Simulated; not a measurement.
Molecular dynamics, with input and output: SnH3ClO3 (part 1 of 4)

SnH3ClO3, computed with RKS PBE0/def2-SVP.

It belongs to a series of runs on one base structure; here: dynamics from the start. Figures and captions count atoms from 1; the log counts them from 0 in places.

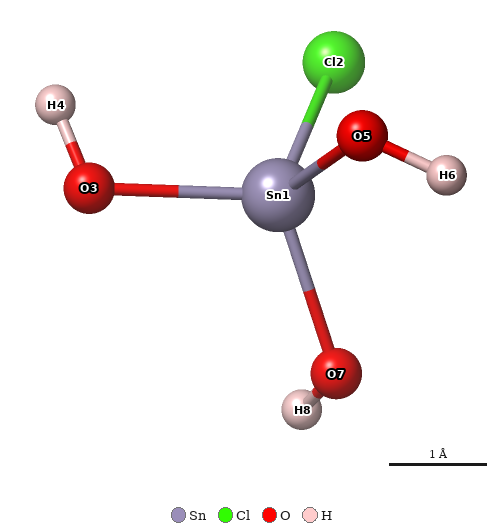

The structure as given in the input (ball-and-stick view, seen at a tilt; atoms are numbered from 1 in the order of the input). Sticks mark near contacts.

Input file
```yaml
crystal:
  periodic: [false, false, false]
  atoms:
    - { symbol: Sn, position_ang: [-0.10718, -0.139316, -0.042078] }
    - { symbol: Cl, position_ang: [0.201828, 0.002617, 2.27427] }
    - { symbol: O, position_ang: [1.627018, -0.580397, -0.843238] }
    - { symbol: H, position_ang: [2.356147, -0.199022, -0.337078] }
    - { symbol: O, position_ang: [-0.774529, 1.554937, -0.760189] }
    - { symbol: H, position_ang: [-1.739979, 1.587106, -0.744049] }
    - { symbol: O, position_ang: [-1.444664, -1.502745, -0.485185] }
    - { symbol: H, position_ang: [-1.21094, -2.37168, -0.135254] }
basis:
  gaussian: { orbitals: def2-SVP }
hamiltonian:
  xc: pbe0
md:
  timestep: 0.5
  n_steps: 150
  ensemble: nvt_nose_hoover
  temperature: 3000.0
  initial_velocities: maxwell_boltzmann
  seed: 709526
  nose_hoover: { tau: 300.0, chain_length: 1 }
```

Hardware: 2 threads of Intel Xeon @ 2.50GHz (Skylake/Cascade Lake), 32 GiB of memory available, shared host.

Launched with:
```bash
dft run input.yaml --threads 2 --pin off --max-ram 3072MiB --backend cpu --events-out ev --progress --plain --runs-dir out
```

What the program printed
```
Engine: dft, x86_64-unknown-linux-gnu
Functional definition: PBE0
  parameter a = 0.25
  parameter kappa = 0.804
  parameter beta = 0.06672455060314922
  exchange = (1 - a)*pbe_x(kappa = kappa, mu = beta*pi^2/3) + a*exact_x
  correlation = pbe_c(beta = beta)
1122 factors; integrals over basis functions are off by at most 2.6e-4 eV
mean field evaluation 1: about -24514.8376 eV, gradient 8.1e1 eV
mean field evaluation 2: about -24484.9196 eV, gradient 1.5e2 eV
mean field evaluation 4: about -24526.7245 eV, gradient 5.0e0 eV
mean field evaluation 8: about -24526.7875 eV, gradient 1.6e-1 eV
mean field -24526.78759619 eV, -901.3428193063 hartree, gradient 6.8e-5 eV, S^2 0.000000; 0 other end points of the search recorded, 0 dependent functions left out
the calculation of the forces begins
reference -24526.78762481 eV, -901.3428203579 hartree; 33, 33 occupied and 68, 68 virtual orbitals, 1122 factors
md step     0: t =     0.00 fs  T =  3000.0 K  F+E_penalty+E_count = -24526.78759619 eV  E_kin = 2.326680 eV  conserved = -24524.46091621 eV  (25 SCF iters)
these checks for a lower state are left out or cut short: starts, cluster_reference, orbital_swaps, neighbouring_geometries, increment
1122 factors; integrals over basis functions are off by at most 2.6e-4 eV
mean field evaluation 16: about -24526.7048 eV, gradient 3.4e0 eV
mean field -24526.73452564 eV, -901.3408689994 hartree, gradient 1.7e-5 eV, S^2 0.000000; 0 other end points of the search recorded, 0 dependent functions left out
the calculation of the forces begins
reference -24526.73455427 eV, -901.3408700517 hartree; 33, 33 occupied and 68, 68 virtual orbitals, 1122 factors
md step     1: t =     0.50 fs  T =  2933.1 K  F+E_penalty+E_count = -24526.73452564 eV  E_kin = 2.274817 eV  conserved = -24524.45970898 eV  (28 SCF iters)
[... from here on the SCF iterations and repeated set-up lines of each step are left out, up to the last step ...]
md step     2: t =     1.00 fs  T =  2767.8 K  F+E_penalty+E_count = -24526.60071571 eV  E_kin = 2.146574 eV  conserved = -24524.45414243 eV  (27 SCF iters)
md step     3: t =     1.50 fs  T =  2609.1 K  F+E_penalty+E_count = -24526.47136778 eV  E_kin = 2.023510 eV  conserved = -24524.44785892 eV  (27 SCF iters)
md step     4: t =     2.00 fs  T =  2567.0 K  F+E_penalty+E_count = -24526.43795576 eV  E_kin = 1.990880 eV  conserved = -24524.44707957 eV  (28 SCF iters)
md step     5: t =     2.50 fs  T =  2655.4 K  F+E_penalty+E_count = -24526.51205527 eV  E_kin = 2.059453 eV  conserved = -24524.45261032 eV  (28 SCF iters)
md step     6: t =     3.00 fs  T =  2779.3 K  F+E_penalty+E_count = -24526.61418220 eV  E_kin = 2.155530 eV  conserved = -24524.45866598 eV  (28 SCF iters)
md step     7: t =     3.50 fs  T =  2826.6 K  F+E_penalty+E_count = -24526.65287239 eV  E_kin = 2.192195 eV  conserved = -24524.46069793 eV  (28 SCF iters)
md step     8: t =     4.00 fs  T =  2750.7 K  F+E_penalty+E_count = -24526.59224433 eV  E_kin = 2.133321 eV  conserved = -24524.45895172 eV  (33 SCF iters)
md step     9: t =     4.50 fs  T =  2576.4 K  F+E_penalty+E_count = -24526.45385381 eV  E_kin = 1.998187 eV  conserved = -24524.45570295 eV  (33 SCF iters)
md step    10: t =     5.00 fs  T =  2363.0 K  F+E_penalty+E_count = -24526.28529229 eV  E_kin = 1.832670 eV  conserved = -24524.45266750 eV  (33 SCF iters)
md step    11: t =     5.50 fs  T =  2170.0 K  F+E_penalty+E_count = -24526.13347058 eV  E_kin = 1.682967 eV  conserved = -24524.45055923 eV  (34 SCF iters)
md step    12: t =     6.00 fs  T =  2040.5 K  F+E_penalty+E_count = -24526.03201033 eV  E_kin = 1.582553 eV  conserved = -24524.44952579 eV  (34 SCF iters)
md step    13: t =     6.50 fs  T =  1996.2 K  F+E_penalty+E_count = -24525.99766773 eV  E_kin = 1.548198 eV  conserved = -24524.44955177 eV  (34 SCF iters)
md step    14: t =     7.00 fs  T =  2036.5 K  F+E_penalty+E_count = -24526.02994831 eV  E_kin = 1.579407 eV  conserved = -24524.45064103 eV  (34 SCF iters)
md step    15: t =     7.50 fs  T =  2138.3 K  F+E_penalty+E_count = -24526.11108280 eV  E_kin = 1.658399 eV  conserved = -24524.45280454 eV  (34 SCF iters)
md step    16: t =     8.00 fs  T =  2257.5 K  F+E_penalty+E_count = -24526.20653140 eV  E_kin = 1.750818 eV  conserved = -24524.45585878 eV  (29 SCF iters)
md step    17: t =     8.50 fs  T =  2334.2 K  F+E_penalty+E_count = -24526.26915527 eV  E_kin = 1.810319 eV  conserved = -24524.45900897 eV  (33 SCF iters)
md step    18: t =     9.00 fs  T =  2311.6 K  F+E_penalty+E_count = -24526.25303465 eV  E_kin = 1.792786 eV  conserved = -24524.46045263 eV  (33 SCF iters)
md step    19: t =     9.50 fs  T =  2170.8 K  F+E_penalty+E_count = -24526.14131121 eV  E_kin = 1.683574 eV  conserved = -24524.45797288 eV  (33 SCF iters)
md step    20: t =    10.00 fs  T =  1966.4 K  F+E_penalty+E_count = -24525.97649493 eV  E_kin = 1.525095 eV  conserved = -24524.45166711 eV  (33 SCF iters)
md step    21: t =    10.50 fs  T =  1815.0 K  F+E_penalty+E_count = -24525.85378170 eV  E_kin = 1.407674 eV  conserved = -24524.44640701 eV  (33 SCF iters)
md step    22: t =    11.00 fs  T =  1807.8 K  F+E_penalty+E_count = -24525.84940243 eV  E_kin = 1.402074 eV  conserved = -24524.44766175 eV  (33 SCF iters)
md step    23: t =    11.50 fs  T =  1923.8 K  F+E_penalty+E_count = -24525.94565852 eV  E_kin = 1.492026 eV  conserved = -24524.45400301 eV  (33 SCF iters)
md step    24: t =    12.00 fs  T =  2051.6 K  F+E_penalty+E_count = -24526.04995859 eV  E_kin = 1.591155 eV  conserved = -24524.45921787 eV  (33 SCF iters)
md step    25: t =    12.50 fs  T =  2090.8 K  F+E_penalty+E_count = -24526.08122343 eV  E_kin = 1.621577 eV  conserved = -24524.46010844 eV  (33 SCF iters)
md step    26: t =    13.00 fs  T =  2014.8 K  F+E_penalty+E_count = -24526.01991669 eV  E_kin = 1.562614 eV  conserved = -24524.45781571 eV  (33 SCF iters)
md step    27: t =    13.50 fs  T =  1859.6 K  F+E_penalty+E_count = -24525.89629786 eV  E_kin = 1.442268 eV  conserved = -24524.45459255 eV  (34 SCF iters)
md step    28: t =    14.00 fs  T =  1685.1 K  F+E_penalty+E_count = -24525.75813079 eV  E_kin = 1.306888 eV  conserved = -24524.45185409 eV  (34 SCF iters)
md step    29: t =    14.50 fs  T =  1545.4 K  F+E_penalty+E_count = -24525.64799879 eV  E_kin = 1.198553 eV  conserved = -24524.45010472 eV  (34 SCF iters)
md step    30: t =    15.00 fs  T =  1476.6 K  F+E_penalty+E_count = -24525.59392254 eV  E_kin = 1.145223 eV  conserved = -24524.44940658 eV  (34 SCF iters)
md step    31: t =    15.50 fs  T =  1493.5 K  F+E_penalty+E_count = -24525.60729059 eV  E_kin = 1.158327 eV  conserved = -24524.44972113 eV  (34 SCF iters)
md step    32: t =    16.00 fs  T =  1589.5 K  F+E_penalty+E_count = -24525.68299971 eV  E_kin = 1.232767 eV  conserved = -24524.45104492 eV  (34 SCF iters)
md step    33: t =    16.50 fs  T =  1737.0 K  F+E_penalty+E_count = -24525.79967596 eV  E_kin = 1.347180 eV  conserved = -24524.45337110 eV  (33 SCF iters)
md step    34: t =    17.00 fs  T =  1889.0 K  F+E_penalty+E_count = -24525.92058500 eV  E_kin = 1.465067 eV  conserved = -24524.45646498 eV  (30 SCF iters)
md step    35: t =    17.50 fs  T =  1986.0 K  F+E_penalty+E_count = -24525.99869083 eV  E_kin = 1.540279 eV  conserved = -24524.45943929 eV  (33 SCF iters)
md step    36: t =    18.00 fs  T =  1976.0 K  F+E_penalty+E_count = -24525.99184891 eV  E_kin = 1.532536 eV  conserved = -24524.46042478 eV  (33 SCF iters)
md step    37: t =    18.50 fs  T =  1850.4 K  F+E_penalty+E_count = -24525.89129495 eV  E_kin = 1.435114 eV  conserved = -24524.45737831 eV  (33 SCF iters)
md step    38: t =    19.00 fs  T =  1674.9 K  F+E_penalty+E_count = -24525.74870235 eV  E_kin = 1.299013 eV  conserved = -24524.45096670 eV  (33 SCF iters)
md step    39: t =    19.50 fs  T =  1567.9 K  F+E_penalty+E_count = -24525.66105270 eV  E_kin = 1.215981 eV  conserved = -24524.44642665 eV  (33 SCF iters)
md step    40: t =    20.00 fs  T =  1608.1 K  F+E_penalty+E_count = -24525.69424133 eV  E_kin = 1.247142 eV  conserved = -24524.44853348 eV  (34 SCF iters)
md step    41: t =    20.50 fs  T =  1759.1 K  F+E_penalty+E_count = -24525.81769030 eV  E_kin = 1.364275 eV  conserved = -24524.45493687 eV  (33 SCF iters)
md step    42: t =    21.00 fs  T =  1906.0 K  F+E_penalty+E_count = -24525.93621852 eV  E_kin = 1.478251 eV  conserved = -24524.45958750 eV  (33 SCF iters)
md step    43: t =    21.50 fs  T =  1956.2 K  F+E_penalty+E_count = -24525.97539865 eV  E_kin = 1.517167 eV  conserved = -24524.45995806 eV  (33 SCF iters)
md step    44: t =    22.00 fs  T =  1891.6 K  F+E_penalty+E_count = -24525.92269483 eV  E_kin = 1.467068 eV  conserved = -24524.45746225 eV  (33 SCF iters)
md step    45: t =    22.50 fs  T =  1752.2 K  F+E_penalty+E_count = -24525.81126966 eV  E_kin = 1.358944 eV  conserved = -24524.45426810 eV  (33 SCF iters)
md step    46: t =    23.00 fs  T =  1597.3 K  F+E_penalty+E_count = -24525.68839276 eV  E_kin = 1.238782 eV  conserved = -24524.45165355 eV  (34 SCF iters)
md step    47: t =    23.50 fs  T =  1478.6 K  F+E_penalty+E_count = -24525.59462434 eV  E_kin = 1.146714 eV  conserved = -24524.45004849 eV  (34 SCF iters)
md step    48: t =    24.00 fs  T =  1429.1 K  F+E_penalty+E_count = -24525.55558698 eV  E_kin = 1.108326 eV  conserved = -24524.44949253 eV  (34 SCF iters)
md step    49: t =    24.50 fs  T =  1460.5 K  F+E_penalty+E_count = -24525.58029591 eV  E_kin = 1.132671 eV  conserved = -24524.44995305 eV  (34 SCF iters)
md step    50: t =    25.00 fs  T =  1563.1 K  F+E_penalty+E_count = -24525.66130237 eV  E_kin = 1.212297 eV  conserved = -24524.45143733 eV  (34 SCF iters)
md step    51: t =    25.50 fs  T =  1706.5 K  F+E_penalty+E_count = -24525.77487608 eV  E_kin = 1.323496 eV  conserved = -24524.45392805 eV  (34 SCF iters)
md step    52: t =    26.00 fs  T =  1841.0 K  F+E_penalty+E_count = -24525.88226212 eV  E_kin = 1.427824 eV  conserved = -24524.45711457 eV  (30 SCF iters)
md step    53: t =    26.50 fs  T =  1907.0 K  F+E_penalty+E_count = -24525.93612790 eV  E_kin = 1.479020 eV  conserved = -24524.45992397 eV  (33 SCF iters)
md step    54: t =    27.00 fs  T =  1858.4 K  F+E_penalty+E_count = -24525.89861873 eV  E_kin = 1.441296 eV  conserved = -24524.46028163 eV  (33 SCF iters)
md step    55: t =    27.50 fs  T =  1700.8 K  F+E_penalty+E_count = -24525.77234426 eV  E_kin = 1.319096 eV  conserved = -24524.45634504 eV  (30 SCF iters)
md step    56: t =    28.00 fs  T =  1517.5 K  F+E_penalty+E_count = -24525.62339821 eV  E_kin = 1.176905 eV  conserved = -24524.44971743 eV  (31 SCF iters)
md step    57: t =    28.50 fs  T =  1430.5 K  F+E_penalty+E_count = -24525.55236686 eV  E_kin = 1.109401 eV  conserved = -24524.44631092 eV  (30 SCF iters)
md step    58: t =    29.00 fs  T =  1499.1 K  F+E_penalty+E_count = -24525.60905477 eV  E_kin = 1.162657 eV  conserved = -24524.44986483 eV  (31 SCF iters)
md step    59: t =    29.50 fs  T =  1661.2 K  F+E_penalty+E_count = -24525.74129116 eV  E_kin = 1.288327 eV  conserved = -24524.45656724 eV  (30 SCF iters)
md step    60: t =    30.00 fs  T =  1793.0 K  F+E_penalty+E_count = -24525.84728114 eV  E_kin = 1.390560 eV  conserved = -24524.46047623 eV  (30 SCF iters)
md step    61: t =    30.50 fs  T =  1811.9 K  F+E_penalty+E_count = -24525.86136344 eV  E_kin = 1.405271 eV  conserved = -24524.46000923 eV  (30 SCF iters)
md step    62: t =    31.00 fs  T =  1714.5 K  F+E_penalty+E_count = -24525.78266519 eV  E_kin = 1.329672 eV  conserved = -24524.45707130 eV  (33 SCF iters)
md step    63: t =    31.50 fs  T =  1549.2 K  F+E_penalty+E_count = -24525.65111547 eV  E_kin = 1.201531 eV  conserved = -24524.45381383 eV  (34 SCF iters)
md step    64: t =    32.00 fs  T =  1377.5 K  F+E_penalty+E_count = -24525.51533720 eV  E_kin = 1.068372 eV  conserved = -24524.45133401 eV  (34 SCF iters)
md step    65: t =    32.50 fs  T =  1248.8 K  F+E_penalty+E_count = -24525.41396432 eV  E_kin = 0.968504 eV  conserved = -24524.44995775 eV  (34 SCF iters)
md step    66: t =    33.00 fs  T =  1191.4 K  F+E_penalty+E_count = -24525.36904625 eV  E_kin = 0.923982 eV  conserved = -24524.44968356 eV  (35 SCF iters)
md step    67: t =    33.50 fs  T =  1211.2 K  F+E_penalty+E_count = -24525.38510934 eV  E_kin = 0.939366 eV  conserved = -24524.45048572 eV  (35 SCF iters)
md step    68: t =    34.00 fs  T =  1291.9 K  F+E_penalty+E_count = -24525.44942448 eV  E_kin = 1.001943 eV  conserved = -24524.45235587 eV  (34 SCF iters)
md step    69: t =    34.50 fs  T =  1395.5 K  F+E_penalty+E_count = -24525.53249069 eV  E_kin = 1.082298 eV  conserved = -24524.45521203 eV  (34 SCF iters)
md step    70: t =    35.00 fs  T =  1466.5 K  F+E_penalty+E_count = -24525.59068835 eV  E_kin = 1.137365 eV  conserved = -24524.45849962 eV  (34 SCF iters)
md step    71: t =    35.50 fs  T =  1445.8 K  F+E_penalty+E_count = -24525.57669073 eV  E_kin = 1.121326 eV  conserved = -24524.46070460 eV  (29 SCF iters)
md step    72: t =    36.00 fs  T =  1301.9 K  F+E_penalty+E_count = -24525.46375927 eV  E_kin = 1.009738 eV  conserved = -24524.45951893 eV  (34 SCF iters)
md step    73: t =    36.50 fs  T =  1070.4 K  F+E_penalty+E_count = -24525.27857294 eV  E_kin = 0.830183 eV  conserved = -24524.45402615 eV  (34 SCF iters)
md step    74: t =    37.00 fs  T =   860.1 K  F+E_penalty+E_count = -24525.10910783 eV  E_kin = 0.667021 eV  conserved = -24524.44783780 eV  (34 SCF iters)
md step    75: t =    37.50 fs  T =   782.5 K  F+E_penalty+E_count = -24525.04810906 eV  E_kin = 0.606889 eV  conserved = -24524.44707221 eV  (34 SCF iters)
md step    76: t =    38.00 fs  T =   851.4 K  F+E_penalty+E_count = -24525.10692032 eV  E_kin = 0.660308 eV  conserved = -24524.45256696 eV  (34 SCF iters)
md step    77: t =    38.50 fs  T =   968.9 K  F+E_penalty+E_count = -24525.20403628 eV  E_kin = 0.751472 eV  conserved = -24524.45863667 eV  (33 SCF iters)
md step    78: t =    39.00 fs  T =  1018.6 K  F+E_penalty+E_count = -24525.24442308 eV  E_kin = 0.789983 eV  conserved = -24524.46064351 eV  (33 SCF iters)
md step    79: t =    39.50 fs  T =   950.4 K  F+E_penalty+E_count = -24525.18949816 eV  E_kin = 0.737078 eV  conserved = -24524.45875672 eV  (33 SCF iters)
md step    80: t =    40.00 fs  T =   788.7 K  F+E_penalty+E_count = -24525.06057113 eV  E_kin = 0.611700 eV  conserved = -24524.45532710 eV  (34 SCF iters)
md step    81: t =    40.50 fs  T =   594.2 K  F+E_penalty+E_count = -24524.90643282 eV  E_kin = 0.460809 eV  conserved = -24524.45217714 eV  (35 SCF iters)
md step    82: t =    41.00 fs  T =   427.3 K  F+E_penalty+E_count = -24524.77485978 eV  E_kin = 0.331420 eV  conserved = -24524.45006731 eV  (34 SCF iters)
md step    83: t =    41.50 fs  T =   330.8 K  F+E_penalty+E_count = -24524.69903090 eV  E_kin = 0.256577 eV  conserved = -24524.44913750 eV  (34 SCF iters)
md step    84: t =    42.00 fs  T =   324.0 K  F+E_penalty+E_count = -24524.69387095 eV  E_kin = 0.251256 eV  conserved = -24524.44934781 eV  (34 SCF iters)
md step    85: t =    42.50 fs  T =   402.5 K  F+E_penalty+E_count = -24524.75601186 eV  E_kin = 0.312128 eV  conserved = -24524.45067354 eV  (34 SCF iters)
md step    86: t =    43.00 fs  T =   539.1 K  F+E_penalty+E_count = -24524.86429482 eV  E_kin = 0.418073 eV  conserved = -24524.45308622 eV  (34 SCF iters)
md step    87: t =    43.50 fs  T =   685.7 K  F+E_penalty+E_count = -24524.98115484 eV  E_kin = 0.531826 eV  conserved = -24524.45629359 eV  (34 SCF iters)
md step    88: t =    44.00 fs  T =   782.2 K  F+E_penalty+E_count = -24525.05879154 eV  E_kin = 0.606610 eV  conserved = -24524.45926827 eV  (33 SCF iters)
md step    89: t =    44.50 fs  T =   778.6 K  F+E_penalty+E_count = -24525.05664061 eV  E_kin = 0.603882 eV  conserved = -24524.45997755 eV  (29 SCF iters)
md step    90: t =    45.00 fs  T =   674.1 K  F+E_penalty+E_count = -24524.97197952 eV  E_kin = 0.522791 eV  conserved = -24524.45653277 eV  (33 SCF iters)
md step    91: t =    45.50 fs  T =   543.2 K  F+E_penalty+E_count = -24524.86407592 eV  E_kin = 0.421290 eV  conserved = -24524.45023756 eV  (34 SCF iters)
md step    92: t =    46.00 fs  T =   503.8 K  F+E_penalty+E_count = -24524.82977783 eV  E_kin = 0.390762 eV  conserved = -24524.44656068 eV  (30 SCF iters)
md step    93: t =    46.50 fs  T =   621.3 K  F+E_penalty+E_count = -24524.92367279 eV  E_kin = 0.481874 eV  conserved = -24524.44944747 eV  (31 SCF iters)
```

Cost: the PBE0/def2-SVP dynamics run behind this (8 atoms in its input) took 9 min of wall time on 2 threads of Intel Xeon Platinum 8259CL (Skylake/Cascade Lake). The machine was shared with other jobs. The program was a development build.
